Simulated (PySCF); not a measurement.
C$_{3}$H$_{8}$Zn: geometry relaxation

System: C$_{3}$H$_{8}$Zn, SMILES C[CH2][Zn][CH3].
Method: PBE0-D3(BJ)/def2-SVP geometry optimisation, gas phase (PySCF 2.14.0).

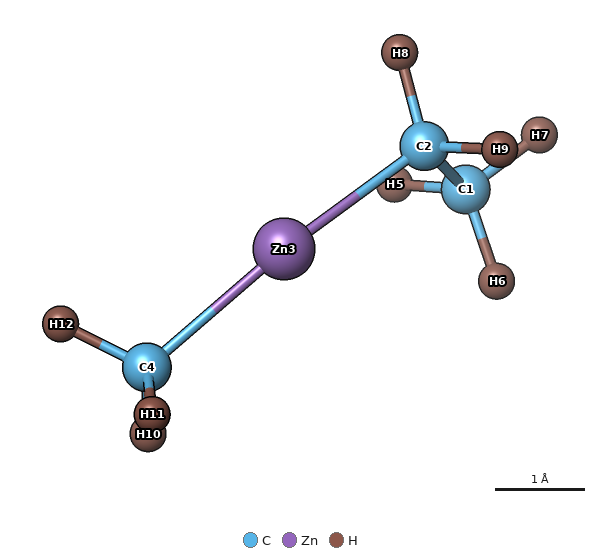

**Figure 1.** The starting structure (ball-and-stick view, seen at a tilt; atoms are numbered from 1 in the order of the input). Sticks mark near contacts. Bond lengths as drawn: C–C 1.53 Å, C–H 1.09 Å and C–Zn 2.05 to 2.06 Å.

Results in brief

```tsv
quantity	value
outcome	converged
total energy	−1897.781041 hartree
dipole moment	0.12 D
point group	C1
hardware	1 CPU thread, shared host
wall time	73 s
peak memory	0.58 GiB
```

The input
```
{"job": {"xc": "PBE0", "basis": "def2-SVP", "d3": "d3bj", "grid": 2, "kind": "geom"}, "charge": 0, "multiplicity": 1}
C      0.142244    -1.397699    -1.460759
C      1.168141    -0.802617    -0.493504
Zn     0.248741     0.577051     0.733130
C     -1.012191     1.875580     1.703503
H     -0.311906    -0.626713    -2.082928
H     -0.653777    -1.915300    -0.926297
H      0.618228    -2.121222    -2.126700
H      1.971669    -0.350949    -1.077346
H      1.623759    -1.616427     0.072324
H     -2.040148     1.702955     1.394583
H     -0.976126     1.762410     2.782909
H     -0.778632     2.912932     1.481085
```

The first line tells a small driver script what to run in PySCF; the rest is the geometry in Å.

Launched with:
```bash
OMP_NUM_THREADS=1 python <driver script> task.json out
```

What the program printed
```
step   0  E = -1897.77355422  max force = 0.019122
step   1  E = -1897.78028391  max force = 0.005692
step   2  E = -1897.78073785  max force = 0.003755
step   3  E = -1897.78091034  max force = 0.001033
step   4  E = -1897.78100029  max force = 0.001178
step   5  E = -1897.78102863  max force = 0.001140
step   6  E = -1897.78104146  max force = 0.000381
optimisation converged
```

Trajectory as extended XYZ (Å, eV, eV/Å), 7 frames, from step=0 to step=6
```
12
Properties=species:S:1:pos:R:3:forces:R:3 step=0 energy=-51641.04876
C     0.1422   -1.3977   -1.4608    0.4343   0.2447   0.3939
C     1.1681   -0.8026   -0.4935   -0.9044   0.6375   0.4326
Zn    0.2487    0.5770    0.7331   -0.3191  -0.0394  -0.2200
C    -1.0122    1.8756    1.7035    0.9833  -0.8834  -0.6054
H    -0.3119   -0.6267   -2.0829   -0.2570   0.2133  -0.2857
H    -0.6538   -1.9153   -0.9263   -0.3773  -0.2167   0.1021
H     0.6182   -2.1212   -2.1267    0.0534  -0.2892  -0.3026
H     1.9717   -0.3509   -1.0774    0.3518   0.3295  -0.0572
H     1.6238   -1.6164    0.0723    0.2140  -0.1796   0.3972
H    -2.0402    1.7030    1.3946   -0.4671  -0.1752  -0.2245
H    -0.9761    1.7624    2.7829    0.0865  -0.1362   0.5498
H    -0.7786    2.9129    1.4811    0.2016   0.4946  -0.1802
12
Properties=species:S:1:pos:R:3:forces:R:3 step=1 energy=-51641.23189
C     0.1466   -1.4058   -1.4681    0.1118   0.0136   0.0557
C     1.0944   -0.7461   -0.4591   -0.2927  -0.0057  -0.1238
Zn    0.1249    0.5647    0.6513    0.0983   0.0219   0.0801
C    -0.9506    1.8394    1.6864    0.0013  -0.1343  -0.1630
H    -0.3190   -0.6665   -2.1393   -0.0456  -0.0131  -0.0347
H    -0.6696   -1.9520   -0.9688   -0.0492  -0.0166  -0.0284
H     0.6707   -2.1338   -2.1110   -0.0243  -0.0303  -0.0368
H     1.9167   -0.2608   -1.0129    0.0584   0.0640   0.1254
H     1.5577   -1.5333    0.1604    0.0598   0.1026   0.0931
H    -2.0135    1.7135    1.4212   -0.0377   0.0076   0.0129
H    -0.8700    1.6949    2.7747    0.0605  -0.0305   0.0246
H    -0.6886    2.8858    1.4652    0.0594   0.0208  -0.0051
12
Properties=species:S:1:pos:R:3:forces:R:3 step=2 energy=-51641.24424
C     0.1460   -1.4115   -1.4748    0.1316   0.0012   0.0440
C     1.0741   -0.7353   -0.4556   -0.1931  -0.0672  -0.1506
Zn    0.1146    0.5648    0.6489    0.0392   0.0031   0.0294
C    -0.9436    1.8319    1.6809   -0.0602  -0.0015  -0.0345
H    -0.3233   -0.6844   -2.1582   -0.0027   0.0032   0.0045
H    -0.6738   -1.9653   -0.9882   -0.0039   0.0073   0.0031
H     0.6816   -2.1386   -2.1107   -0.0049  -0.0049  -0.0039
H     1.9037   -0.2341   -0.9842    0.0236   0.0187   0.0317
H     1.5449   -1.5013    0.1849    0.0226   0.0218   0.0319
H    -2.0119    1.7181    1.4285    0.0057   0.0186   0.0253
H    -0.8455    1.6795    2.7677    0.0231  -0.0012   0.0054
H    -0.6671    2.8760    1.4608    0.0190   0.0008   0.0136
12
Properties=species:S:1:pos:R:3:forces:R:3 step=3 energy=-51641.24893
C     0.1549   -1.4270   -1.4895    0.0498  -0.0195  -0.0043
C     1.0506   -0.7317   -0.4608   -0.0531  -0.0176  -0.0423
Zn    0.0928    0.5666    0.6446   -0.0170  -0.0063  -0.0106
C    -0.9440    1.8387    1.6887   -0.0274   0.0280   0.0158
H    -0.3148   -0.7115   -2.1850    0.0075   0.0015   0.0094
H    -0.6663   -1.9890   -1.0140    0.0071   0.0085   0.0039
H     0.7097   -2.1510   -2.1130    0.0043   0.0071   0.0110
H     1.8853   -0.2171   -0.9693    0.0057   0.0005  -0.0101
H     1.5267   -1.4800    0.1972    0.0035  -0.0129   0.0026
H    -2.0186    1.7445    1.4569    0.0136   0.0098   0.0150
H    -0.8253    1.6782    2.7728    0.0038   0.0057  -0.0016
H    -0.6513    2.8793    1.4715    0.0021  -0.0048   0.0112
12
Properties=species:S:1:pos:R:3:forces:R:3 step=4 energy=-51641.25138
C     0.1673   -1.4469   -1.5078   -0.0182  -0.0271  -0.0340
C     1.0245   -0.7288   -0.4679    0.0429   0.0399   0.0606
Zn    0.0611    0.5693    0.6375   -0.0471  -0.0125  -0.0353
C    -0.9460    1.8512    1.7027    0.0232   0.0181   0.0280
H    -0.3007   -0.7453   -2.2184    0.0085   0.0013   0.0050
H    -0.6542   -2.0196   -1.0460    0.0074   0.0038   0.0033
H     0.7487   -2.1652   -2.1133    0.0066   0.0072   0.0109
H     1.8626   -0.2020   -0.9593   -0.0074  -0.0092  -0.0238
H     1.5040   -1.4619    0.2059   -0.0082  -0.0211  -0.0148
H    -2.0267    1.7803    1.4954    0.0039  -0.0006   0.0010
H    -0.8048    1.6816    2.7830   -0.0063   0.0034  -0.0030
H    -0.6360    2.8874    1.4883   -0.0052  -0.0030   0.0022
12
Properties=species:S:1:pos:R:3:forces:R:3 step=5 energy=-51641.25215
C     0.1737   -1.4564   -1.5163   -0.0266  -0.0163  -0.0254
C     1.0125   -0.7266   -0.4701    0.0474   0.0350   0.0586
Zn    0.0419    0.5705    0.6319   -0.0371  -0.0090  -0.0278
C    -0.9468    1.8578    1.7102    0.0289   0.0055   0.0173
H    -0.2922   -0.7616   -2.2347    0.0043   0.0005   0.0005
H    -0.6474   -2.0346   -1.0611    0.0029   0.0004   0.0012
H     0.7698   -2.1710   -2.1111    0.0031   0.0027   0.0046
H     1.8509   -0.1959   -0.9572   -0.0060  -0.0063  -0.0124
H     1.4921   -1.4555    0.2086   -0.0052  -0.0100  -0.0110
H    -2.0301    1.7981    1.5149   -0.0023  -0.0020  -0.0022
H    -0.7955    1.6833    2.7884   -0.0053   0.0002  -0.0019
H    -0.6291    2.8918    1.4966   -0.0042  -0.0008  -0.0014
12
Properties=species:S:1:pos:R:3:forces:R:3 step=6 energy=-51641.25250
C     0.1777   -1.4618   -1.5211   -0.0109   0.0006  -0.0027
C     1.0058   -0.7244   -0.4702    0.0196   0.0065   0.0167
Zn    0.0270    0.5710    0.6264   -0.0134  -0.0022  -0.0094
C    -0.9470    1.8616    1.7147    0.0123  -0.0022   0.0022
H    -0.2859   -0.7713   -2.2449    0.0006   0.0000  -0.0014
H    -0.6432   -2.0435   -1.0701   -0.0006  -0.0007  -0.0002
H     0.7834   -2.1743   -2.1085   -0.0005  -0.0012  -0.0008
H     1.8438   -0.1921   -0.9564   -0.0016  -0.0005   0.0007
H     1.4848   -1.4519    0.2104   -0.0003   0.0014  -0.0021
H    -2.0320    1.8090    1.5270   -0.0033  -0.0003  -0.0009
H    -0.7896    1.6835    2.7913   -0.0010  -0.0018  -0.0004
H    -0.6250    2.8942    1.5012   -0.0009   0.0005  -0.0016
```

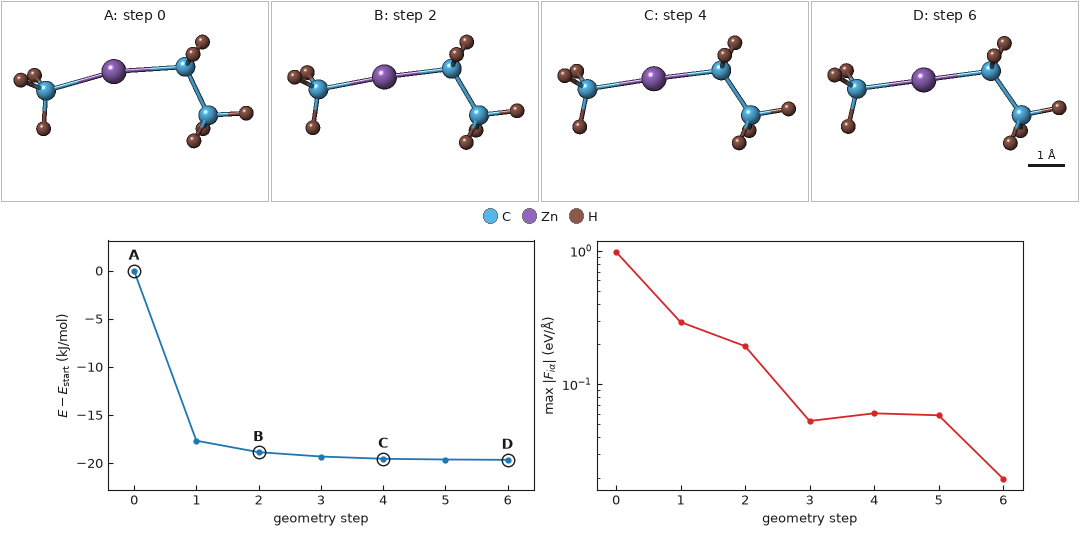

**Figure 2.** Frames of the relaxation (ball-and-stick view, seen at a tilt) above the curves, on which the letters mark them (steps are counted from 0).

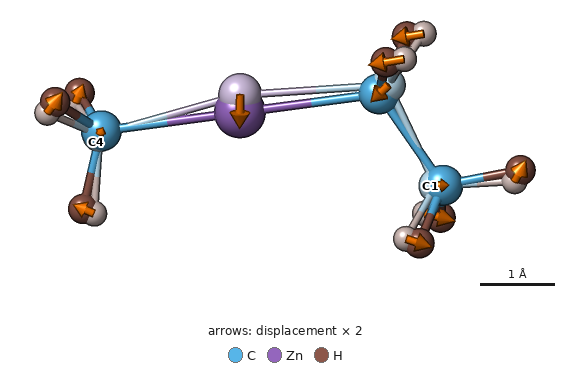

**Figure 3.** Start (faint) and end (solid) with the displacements as orange arrows, magnified 2 times (ball-and-stick view, seen at a tilt). The two geometries are laid on each other by the best rigid fit. After 6 geometry steps the energy has fallen by 19.7 kJ/mol. The largest force component goes from 0.98 to 0.02 eV/Å. H9 moves most after the best rigid fit: 0.26 Å. By element the largest moves are H 0.26 Å, Zn 0.25 Å, C 0.18 Å. Among the contacts that change: Zn3–C4 2.054 → 1.949 Å, C2–Zn3 2.062 → 1.959 Å, C2–H8 1.091 → 1.105 Å, C1–H5 1.090 → 1.103 Å. Among the angles that change: C2–Zn3–C4 167.9° → 179.9°, C1–C2–Zn3 109.7° → 115.7°, Zn3–C2–H8 111.7° → 107.8°. (Atoms are counted from 1 in the order of the input.)

Hardware used: one thread of Arm Neoverse N1. The machine was shared with other jobs.
